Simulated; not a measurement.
# Electron bands of antimonene bilayer in an electric field

Antimonene bilayer, with a = 4.195 Å in the plane. Computed with PBE (a plane-wave cutoff of 420 eV and 12 × 12 × 1 k-points). The field stands at right angles to the layer. Each panel has its zero at its own valence-band top.

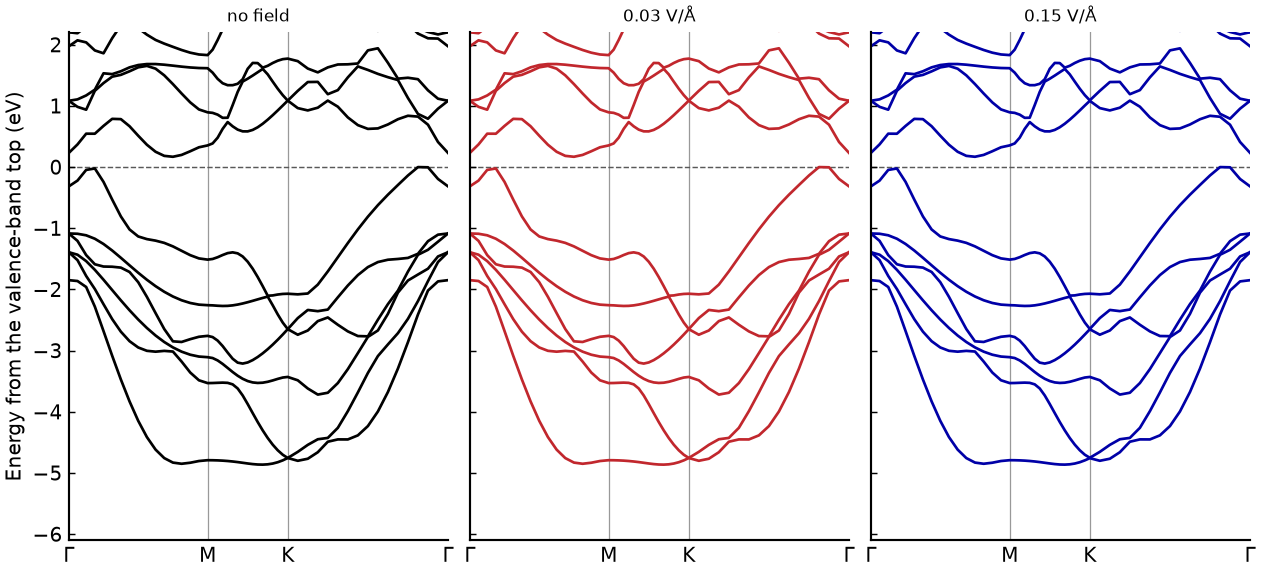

| field | gap on the path (eV) | smallest vertical gap (eV) | valence top | conduction bottom |
| --- | --- | --- | --- | --- |
| no field | 0.17 | 0.55 | between Γ and K (about 19 % of the way from Γ) | between M and Γ (about 25 % of the way from M) |
| 0.03 V/Å | 0.17 | 0.55 | between Γ and K (about 19 % of the way from Γ) | between M and Γ (about 25 % of the way from M) |
| 0.15 V/Å | 0.17 | 0.55 | between Γ and K (about 19 % of the way from Γ) | between M and Γ (about 25 % of the way from M) |

The gap on this path changes by less than 0.01 eV. Spin–orbit coupling is left out.

What the underlying runs cost (PBE-D3(BJ), Sb, 4 atoms, k-mesh 12×12×1, cutoff 420 eV), all on 4 threads of AMD EPYC 7R43 (Zen 3), shared host:

| run | runs | wall time |
| --- | --- | --- |
| SCF, bands and DOS | 1 | 28 s |
| SCF and bands | 2 | 19 to 20 s each |
